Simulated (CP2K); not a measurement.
**PM6 run of CH3Cl2Pb− (SMILES [CH3][Pb-]([Cl])[Cl])**

What is the vertical ionisation energy of CH3Cl2Pb− at PM6? 

The results are computed with CP2K 2026.2.

## Step 1: The molecule

CH3Cl2Pb−: 7 atoms, total charge -1, spin state singlet. SMILES: `[CH3][Pb-]([Cl])[Cl]`. Geometry: a GFN2-xTB relaxation, a rough one for these elements and not checked as a minimum.

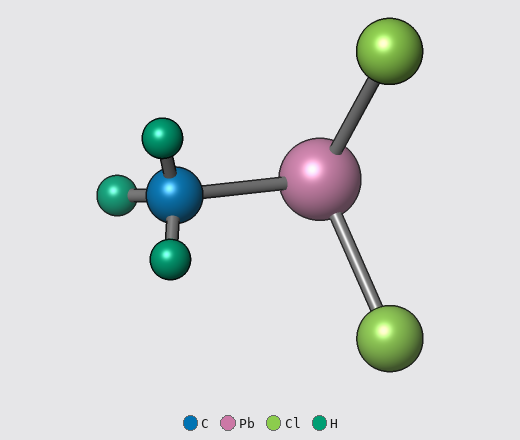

The structure, seen from a chosen angle (carbon blue, lead pink, chlorine green, hydrogen teal).

## Step 2: A single-point energy at PM6

File molecule.xyz:

```xyz
7

C     -1.033460    -0.001700    -0.010310
Pb     1.161720     0.001720    -0.982990
Cl     2.046150    -2.096670     0.289000
Cl     2.035410     2.105320     0.288230
H     -1.782520    -0.144760    -0.789970
H     -1.261030     0.933400     0.491200
H     -1.166290    -0.797300     0.714840
```

File run.inp:

```
&FORCE_EVAL
  METHOD Quickstep
  &DFT
    CHARGE -1
    &QS
      METHOD PM6
      EPS_DEFAULT 1.0E-10
      &SE
        &COULOMB
          CUTOFF [angstrom] 50
          RC_RANGE [angstrom] 0
        &END COULOMB
        &EXCHANGE
          CUTOFF [angstrom] 50
          RC_RANGE [angstrom] 0
        &END EXCHANGE
      &END SE
    &END QS
    ! cluster boundary conditions
    &POISSON
      PERIODIC NONE
      POISSON_SOLVER ANALYTIC
    &END POISSON
    &SCF
      SCF_GUESS ATOMIC
      EPS_SCF 1.0E-07
      MAX_SCF 150
      &DIAGONALIZATION
        ALGORITHM STANDARD
      &END DIAGONALIZATION
      &MIXING
        METHOD DIRECT_P_MIXING
        ALPHA 0.4
      &END MIXING
    &END SCF
    &PRINT
      &MOMENTS
        PERIODIC F
        REFERENCE COM
        MAX_MOMENT 1
      &END MOMENTS
      &MO ON
        ENERGIES T
        OCCUPATION_NUMBERS T
        NDIGITS 6
        &EACH
          QS_SCF 0
        &END EACH
        ADD_LAST NUMERIC
      &END MO
      &HIRSHFELD OFF
      &END HIRSHFELD
    &END PRINT
  &END DFT
  ! structure
  &SUBSYS
    ! box in angstrom
    &CELL
      ABC 11.8 12.2 9.7
      PERIODIC NONE
    &END CELL
    &TOPOLOGY
      COORD_FILE_NAME molecule.xyz
      COORD_FILE_FORMAT XYZ
      &CENTER_COORDINATES
      &END CENTER_COORDINATES
    &END TOPOLOGY
  &END SUBSYS
&END FORCE_EVAL

&GLOBAL
  PROJECT run
  RUN_TYPE ENERGY
  PRINT_LEVEL MEDIUM
&END GLOBAL
```

Launch:

```console
OMP_NUM_THREADS=4 cp2k.psmp -i run.inp -o run.out
```

Output:

```text
CP2K| version string:                                       CP2K version 2026.2
[...]
 GLOBAL| Method name                                                        CP2K
[...]
 GLOBAL| Run type                                                         ENERGY
[...]
                             - Atoms:                                          7
[...]
                             - Spherical basis functions:                     29
[...]
 Number of electrons:                                                         26
[...]
     1 P_Mix/Diag. 0.40E+00    0.0     0.86172437       -23.3156318989 -2.33E+01
[...]
    16 DIIS/Diag.  0.38E-07    0.0     0.00000010       -28.0155872947 -6.75E-14
  *** SCF run converged in    16 steps ***
  Core-core repulsion energy [eV]:                           1035.44841878505918
  Core Hamiltonian energy [eV]:                             -1238.72664150922242
  Two-electron integral energy [eV]:                        -1118.12935423914860
  Electronic energy [eV]:                                   -1797.79131862879694
  Total energy [eV]:                                         -762.34289984373765
  Atomic reference energy [eV]:                               757.93293627061905
  Heat of formation [kcal/mol]:                              -101.69618397220437
[...]
 SE_DIPOLE| Moment [Debye]          2.85010968       0.00946982       3.05600707
 SE_DIPOLE| Derivative [a.u.]       0.00000000       0.00000000       0.00000000
 ENERGY| Total FORCE_EVAL ( QS ) energy [hartree]            -28.015587294729194
[...]
```

It took 1.4 s on 4 threads of Intel Xeon Platinum 8259CL at 2.50GHz (Skylake/Cascade Lake), shared host; peak memory 0.19 GiB.

## Step 3: Doublet neutral CH3Cl2Pb

molecule.xyz is that of step 2.

File molecule.inp:

```
&GLOBAL
  PROJECT molecule
  RUN_TYPE ENERGY
  PRINT_LEVEL MEDIUM
&END GLOBAL

&FORCE_EVAL
  METHOD QS
  &DFT
    MULTIPLICITY 2
    SPIN_POLARIZED T
    ! Quickstep
    &QS
      METHOD PM6
      EPS_DEFAULT 1.0E-10
      &SE
        &COULOMB
          CUTOFF [angstrom] 50
          RC_RANGE [angstrom] 0
        &END COULOMB
        &EXCHANGE
          CUTOFF [angstrom] 50
          RC_RANGE [angstrom] 0
        &END EXCHANGE
      &END SE
    &END QS
    &POISSON
      PERIODIC NONE
      POISSON_SOLVER ANALYTIC
    &END POISSON
    &SCF
      SCF_GUESS ATOMIC
      EPS_SCF 1.0E-07
      MAX_SCF 150
      &DIAGONALIZATION
        ALGORITHM STANDARD
      &END DIAGONALIZATION
      &MIXING
        METHOD DIRECT_P_MIXING
        ALPHA 0.4
      &END MIXING
    &END SCF
    &PRINT
      &MOMENTS
        PERIODIC F
        REFERENCE COM
        MAX_MOMENT 1
      &END MOMENTS
      &MO ON
        ENERGIES T
        OCCUPATION_NUMBERS T
        NDIGITS 6
        &EACH
          QS_SCF 0
        &END EACH
        ADD_LAST NUMERIC
      &END MO
      &HIRSHFELD OFF
      &END HIRSHFELD
    &END PRINT
  &END DFT
  ! structure
  &SUBSYS
    ! vacuum box
    &CELL
      ABC 11.8 12.2 9.7
      PERIODIC NONE
    &END CELL
    &TOPOLOGY
      COORD_FILE_NAME molecule.xyz
      COORD_FILE_FORMAT XYZ
      &CENTER_COORDINATES
      &END CENTER_COORDINATES
    &END TOPOLOGY
  &END SUBSYS
&END FORCE_EVAL
```

Launch:

```console
OMP_NUM_THREADS=4 cp2k.psmp molecule.inp > molecule.out
```

Output:

```text
CP2K| version string:                                       CP2K version 2026.2
[...]
 GLOBAL| Method name                                                        CP2K
[...]
 GLOBAL| Run type                                                         ENERGY
[...]
                             - Atoms:                                          7
[...]
                             - Spherical basis functions:                     29
[...]
 Number of electrons:                                                         13
[...]
     1 P_Mix/Diag. 0.40E+00    0.0     0.47846609       -24.3580988976 -2.44E+01
[...]
    25 DIIS/Diag.  0.39E-07    0.0     0.00000007       -27.8613476899 -1.53E-13
  *** SCF run converged in    25 steps ***
  Core-core repulsion energy [eV]:                           1035.44841878505918
  Core Hamiltonian energy [eV]:                             -1202.61562218056883
  Two-electron integral energy [eV]:                        -1181.95724671193693
  Electronic energy [eV]:                                   -1793.59424553653707
  Total energy [eV]:                                         -758.14582675147824
  Atomic reference energy [eV]:                               757.93293627061905
  Heat of formation [kcal/mol]:                                -4.90937150577789
[...]
 SE_DIPOLE| Moment [Debye]          5.12206076       0.01355473       2.27698238
 SE_DIPOLE| Derivative [a.u.]       0.00000000       0.00000000       0.00000000
 ENERGY| Total FORCE_EVAL ( QS ) energy [hartree]            -27.861347689923200
[...]
```

Run time: 1.1 s. Hardware: 4 threads of Intel Xeon Platinum 8259CL at 2.50GHz (Skylake/Cascade Lake), shared host; peak memory 0.19 GiB.

## Step 4: Summary of results

At PM6:

| quantity | value |
| --- | --- |
| singlet CH3Cl2Pb−: total energy | -28.01559 Eh |
| singlet CH3Cl2Pb−: HOMO energy | -4.62 eV |
| singlet CH3Cl2Pb−: heat of formation | -101.7 kcal/mol |
| doublet neutral CH3Cl2Pb: total energy | -27.86135 Eh |
| doublet neutral CH3Cl2Pb: dipole moment | 5.61 D |
| doublet neutral CH3Cl2Pb: HOMO energy (highest over α and β) | -9.94 eV |
| doublet neutral CH3Cl2Pb: heat of formation | -4.9 kcal/mol |
| vertical detachment energy (to the doublet neutral) | 4.197 eV |

Removing an electron at fixed nuclei costs 4.20 eV (97 kcal/mol).
